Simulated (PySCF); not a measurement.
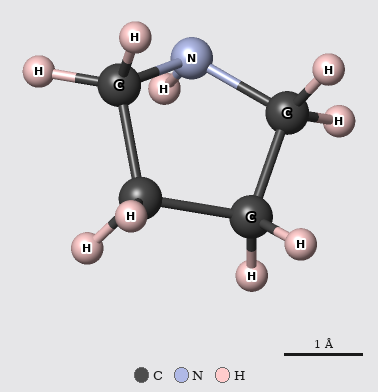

Starting structure of C4H9N. The picture is a ball-and-stick view, seen at a tilt.

The start comes from MMFF94s.

Method: PBE0-D3(BJ)/def2-SVP geometry optimisation, gas phase (PySCF 2.14.0, density-fitted response routines).

```xyz
14

C    -0.2271   -1.1200    0.1276
C     1.0902   -0.3583    0.0725
C     0.6972    1.1087    0.0494
N    -0.6675    1.1193   -0.4852
C    -1.3030   -0.0479    0.1330
H    -0.3218   -1.7615   -0.7562
H    -0.2911   -1.7580    1.0147
H     1.6373   -0.6288   -0.8380
H     1.7297   -0.5895    0.9303
H     0.6995    1.5266    1.0629
H     1.3765    1.7090   -0.5632
H    -0.6191    0.9628   -1.4930
H    -2.1984   -0.3581   -0.4139
H    -1.6025    0.1955    1.1591
```

Question: Predict the outcome.

Answer: After 8 geometry steps the energy has fallen by 0.070 eV. The largest force component goes from 0.61 to 0.0021 eV/Å. H12 moves most after the best rigid fit: 0.065 Å. Largest moves by element: H 0.065 Å, C 0.033 Å, N 0.019 Å. Among the contacts that change: C1–C2 1.523 → 1.544 Å, C3–N4 1.466 → 1.454 Å, C1–H7 1.095 → 1.100 Å, C1–H6 1.096 → 1.101 Å. Among the angles between lasting bonds that change: C1–C5–N4 104.7° → 106.9°. The run took roughly 70 core-seconds on a shared host.

Final geometry:

```xyz
14

C    -0.2214   -1.1509    0.1344
C     1.1146   -0.3784    0.0803
C     0.6847    1.1043    0.0323
N    -0.6763    1.1344   -0.4779
C    -1.2939   -0.0399    0.1162
H    -0.3287   -1.8071   -0.7435
H    -0.3059   -1.7942    1.0232
H     1.6843   -0.6461   -0.8233
H     1.7659   -0.5934    0.9409
H     0.6833    1.5265    1.0529
H     1.3495    1.7376   -0.5736
H    -0.6522    1.0183   -1.4903
H    -2.2116   -0.3202   -0.4217
H    -1.5922    0.2089    1.1501
```

The end point in the same view:

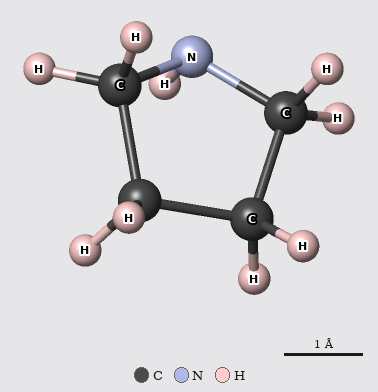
